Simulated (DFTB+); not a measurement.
**C3N (charge −1): excited-state calculation**

System: C3N, charge −1, SMILES [C-]#CC#N.
Method: DFTB2, R-SCC (DFTB+ 25.1).

The geometry comes from this level: GFN2-xTB.

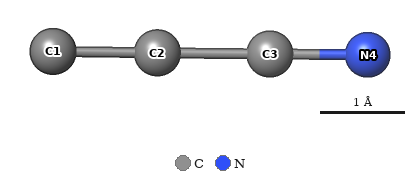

*The input geometry (ball-and-stick view, seen on its broad side; atoms are numbered from 1 in the order of the input).*

Bond lengths as drawn: C–C 1.25 to 1.35 Å and C–N 1.17 Å.

The input (dftb_in.hsd)
```
# DFTB2 excited states
Geometry = xyzFormat {
  <<< "input.xyz"
}
Hamiltonian = DFTB {
  SCC = Yes
  SlaterKosterFiles = Type2FileNames {
    Prefix = "slakos/"
    Separator = ""
    Suffix = ".spl"
    LowerCaseTypeName = Yes
  }
  MaxAngularMomentum {
    C = "p"
    N = "p"
  }
  Charge = -1
  SCCTolerance = 1e-08
}
ExcitedState {
  Casida {
    NrOfExcitations = 6
    Symmetry = Singlet
    Diagonaliser = Stratmann {}
  }
}
Options {
  WriteResultsTag = Yes
}
InputVersion = 25.1
```

File input.xyz
```
4

C      0.905590    -0.791660     1.475690
C      0.310100    -0.274070     0.506370
C     -0.330560     0.287750    -0.537400
N     -0.885130     0.777980    -1.444660
```

Machine: 1 thread of Intel Xeon @ 2.50GHz (Skylake/Cascade Lake), 16 GiB of memory available, shared host.

Launch command:
```bash
dftb+ > output.log
```

Log
```
|  DFTB+ development version (commit: a23bfb2)

Reading input file 'dftb_in.hsd'
Parser version: 14

--------------------------------------------------------------------------------
Reading SK-files:
./slakos/cc.spl
./slakos/cn.spl
./slakos/nn.spl
Done.

Processed input in HSD format written to 'dftb_pin.hsd'

Starting initialization...
--------------------------------------------------------------------------------
WARNING!
-> Dipole printed for a charged system : origin dependent quantity
OpenMP threads:              1
Chosen random seed:          621281275
Current stacksize:           unlimited
Mode:                        Static calculation
Self consistent charges:     Yes
SCC-tolerance:                 0.100000E-07
Max. scc iterations:                    100
Shell resolved Hubbard:      No
Spin polarisation:           No
Nr. of up electrons:             9.000000
Nr. of down electrons:           9.000000
Periodic boundaries:         No
Electronic solver:           Relatively robust
Casida solver:               Stratmann, SubSpace:   20
Mixer:                       Broyden mixer
Mixing parameter:                  0.200000
Nr. of chrg. vec. in memory:            100
Max. SCC-cycles:                        100
Electronic temperature:              0.100000E-07 H      0.272114E-06 eV
Initial charges:             Set automatically (system chrg:  -0.100E+01)
Included shells:             C:  s, p
                             N:  s, p
Extra options:
                             Mulliken analysis

--------------------------------------------------------------------------------

***  Geometry step: 0

 iSCC Total electronic   Diff electronic      SCC error
    1   -0.78570398E+01    0.00000000E+00    0.10422066E+01
    2   -0.79386271E+01   -0.78570398E+01    0.46251879E+00
    3   -0.79564501E+01   -0.81587219E-01    0.17150455E+00
    4   -0.79568676E+01   -0.17823047E-01    0.18998857E-01
    5   -0.79568933E+01   -0.41747944E-03    0.16477347E-01
    6   -0.79569405E+01   -0.25704839E-04    0.13876072E-03
    7   -0.79569405E+01   -0.47211318E-04    0.26087042E-05
    8   -0.79569405E+01   -0.18413955E-08    0.31520981E-08

>> Stratmann diagonalisation of response matrix
   Total dimension of A+B:     63 inital subspace:     63
>> Stratmann converged

Total Energy:                       -7.4705491547 H         -203.2840 eV
Extrapolated to 0K:                 -7.4705491547 H         -203.2840 eV
Total Mermin free energy:           -7.4705491547 H         -203.2840 eV
Force related energy:               -7.4705491547 H         -203.2840 eV

--------------------------------------------------------------------------------
--------------------------------------------------------------------------------
SCC                                    +       0.00 ( 64.4%)       0.01 ( 84.6%)
--------------------------------------------------------------------------------
Missing                                +       0.00 ( 35.6%)       0.00 ( 15.4%)
Total                                  =       0.01 (100.0%)       0.01 (100.0%)
--------------------------------------------------------------------------------
```

File detailed.out
```
Fermi distribution function

Calculation with static geometry

********************************************************************************
 iSCC Total electronic   Diff electronic      SCC error
    8   -0.79569405E+01   -0.18413955E-08    0.31520981E-08
********************************************************************************

 Total charge:    -1.00000000

 Atomic gross charges (e)
 Atom           Charge
    1      -0.54550783
    2      -0.17738417
    3       0.17667929
    4      -0.45378729

Nr. of electrons (up):     18.00000000
Atom populations (up)
 Atom       Population
    1       4.54550783
    2       4.17738417
    3       3.82332071
    4       5.45378729

l-shell populations (up)
 Atom Sh.   l       Population
    1   1   0       1.65192584
    1   2   1       2.89358200
    2   1   0       1.17410104
    2   2   1       3.00328313
    3   1   0       1.16071936
    3   2   1       2.66260135
    4   1   0       1.64387291
    4   2   1       3.80991437

Orbital populations (up)
 Atom Sh.   l   m       Population  Label
    1   1   0   0       1.65192584  s
    1   2   1  -1       0.89510400  p_y
    1   2   1   0       1.07978637  p_z
    1   2   1   1       0.91869162  p_x
    2   1   0   0       1.17410104  s
    2   2   1  -1       1.03879690  p_y
    2   2   1   0       0.93845189  p_z
    2   2   1   1       1.02603434  p_x
    3   1   0   0       1.16071936  s
    3   2   1  -1       0.89047139  p_y
    3   2   1   0       0.88263830  p_z
    3   2   1   1       0.88949166  p_x
    4   1   0   0       1.64387291  s
    4   2   1  -1       1.23956061  p_y
    4   2   1   0       1.32099842  p_z
    4   2   1   1       1.24935534  p_x

Fermi level:                         0.0983807833 H            2.6771 eV
Band energy:                        -3.0460188965 H          -82.8864 eV
TS:                                  0.0000000000 H            0.0000 eV
Band free energy (E-TS):            -3.0460188965 H          -82.8864 eV
Extrapolated E(0K):                 -3.0460188965 H          -82.8864 eV
Input / Output electrons (q):     18.0000000000     18.0000000000

Energy H0:                          -8.1085508744 H         -220.6449 eV
Energy SCC:                          0.1516103767 H            4.1255 eV
Total Electronic energy:            -7.9569404977 H         -216.5194 eV
Repulsive energy:                    0.4863913429 H           13.2354 eV
Total energy:                       -7.4705491547 H         -203.2840 eV
Extrapolated to 0:                  -7.4705491547 H         -203.2840 eV
Total Mermin free energy:           -7.4705491547 H         -203.2840 eV
Force related energy:               -7.4705491547 H         -203.2840 eV

Non-constrained calculation

SCC converged

Warning: dipole moment is not defined absolutely!
Dipole moment:   -0.38882177    0.33688985   -0.63154943 au
Dipole moment:   -0.98828645    0.85628866   -1.60523866 Debye
```

File band.out
```
 KPT            1  SPIN            1  KWEIGHT    1.0000000000000000
     1    -14.3908  2.00000
     2    -10.4570  2.00000
     3     -7.1282  2.00000
     4     -3.1162  2.00000
     5     -3.0423  2.00000
     6     -3.0423  2.00000
     7     -0.3875  2.00000
     8      0.0606  2.00000
     9      0.0607  2.00000
    10      5.2935  0.00000
    11      5.2935  0.00000
    12     10.0483  0.00000
    13     10.0483  0.00000
    14     21.7770  0.00000
    15     47.0881  0.00000
    16     64.6301  0.00000
```

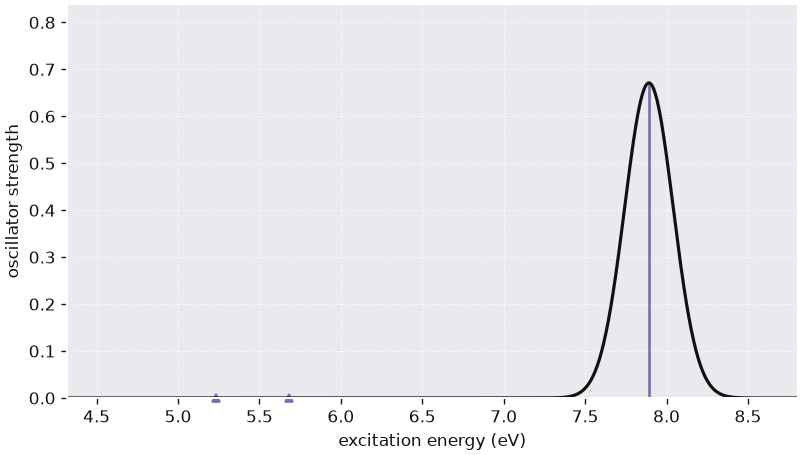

*Computed excitations as sticks (degenerate states added up, dark ones marked on the axis), with a Gaussian envelope of 0.35 eV full width at half maximum, scaled to the tallest.*

Of the 6 states the lowest lies at 5.23 eV (f = 0.000); the strongest line is at 7.89 eV, or 157 nm (f = 0.671).

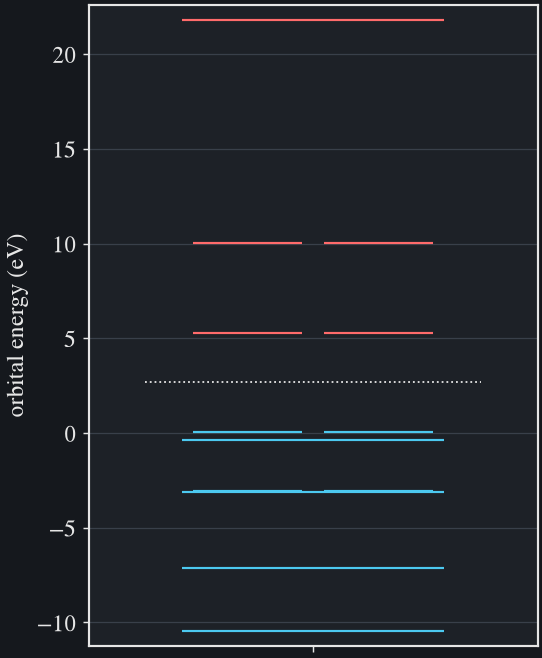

*Orbital energies near the frontier; the dotted line parts filled from empty levels, and levels within 0.02 eV of each other stand side by side.*

Highest filled 0.06 eV, lowest empty 5.29 eV, 5.23 eV apart.

Summary

| quantity | value |
| --- | --- |
| outcome | converged |
| total energy | −7.470549 hartree |
| basis functions | 16 |
| HOMO | 0.06 eV |
| LUMO | 5.29 eV |
| lowest excitation | 5.23 eV |
| peak memory | 0.072 GiB |

Settings chosen away from the usual ones: roots.

Time and hardware: the DFTB+ run behind this (4 atoms in its input) needed 0.08 s of wall time on one thread of Intel Xeon Platinum 8259CL (Skylake/Cascade Lake). The machine was shared, so the time is rough.
